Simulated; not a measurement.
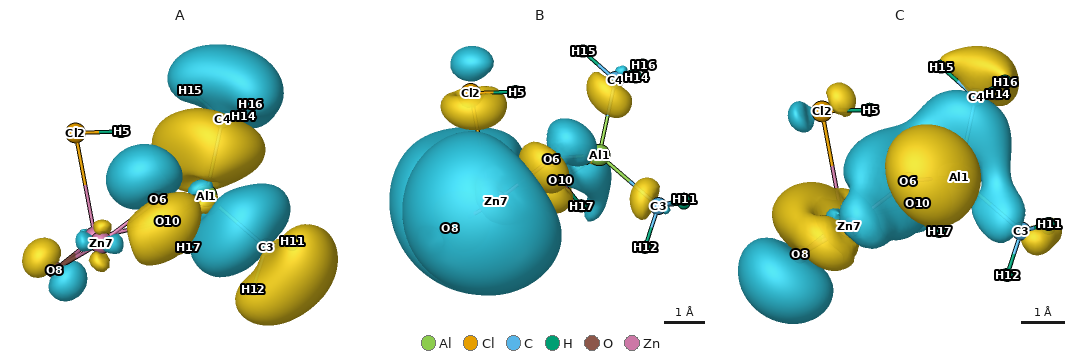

Figure 1: C2H8AlClO3Zn2. Three frontier orbitals at ±0.05 Å⁻³ᐟ² (yellow and cyan are the two phases), in no order.

A transition-state structure; geometry: PBE0-D4/def2-TZVP.

Method: RKS PBE0-D4/def2-TZVPP.

```xyz
17

Al   -0.4249    0.3758   -0.0131
Cl    2.5091   -1.1420    1.7049
C    -1.8034    0.6795   -1.3890
C    -1.0203   -0.0188    1.8345
H     1.4973   -0.3180    1.6978
O     0.9618    1.4444    0.0195
Zn    2.4367    1.3008   -0.9618
O     3.4195   -0.0852   -1.6132
Zn    2.1698   -1.2043   -0.9272
O     0.3236   -1.3426   -0.6418
H    -2.3114    1.6360   -1.2264
H    -1.3896    0.7184   -2.4035
H    -2.5845   -0.0894   -1.3857
H    -1.6895   -0.8862    1.8442
H    -0.2692   -0.2039    2.6109
H    -1.6020    0.8386    2.1934
H    -0.2232   -1.7032   -1.3438
```

Which picture is the HOMO−1, the HOMO and the LUMO?

Answer. C is the HOMO−1 (−7.73 eV). Its weight (Hirshfeld) is mainly on O6 (about 40 %), O8 (about 30 %) and Zn7 (about 10 %); largely a combination of lone pairs on O6 and O8. A is the HOMO (−6.72 eV). It lies mainly on C3 (about 25 %), C4 (about 25 %), Al1 (about 15 %) and O6 (about 15 %). B is the LUMO (−2.41 eV). Its weight (Hirshfeld) is mainly on Zn9 (about 45 %), Zn7 (about 30 %) and O8 (about 5 %).

What is the HOMO–LUMO gap?

Answer. 4.31 eV between the orbital energies.

Time and hardware: the PBE0-D4/def2-TZVPP run behind this (17 atoms in its input) took 6 s of wall time on one NVIDIA H100 GPU, with 4 threads of AMD EPYC 7R13. Launch command: `dft run in.yaml --threads 4 --pin off --events-out ev --progress --plain --max-ram 66560MiB --backend cuda --devices 0, --max-vram 37GiB`. The host and GPU were shared, so the time is rough. The program was a development build.
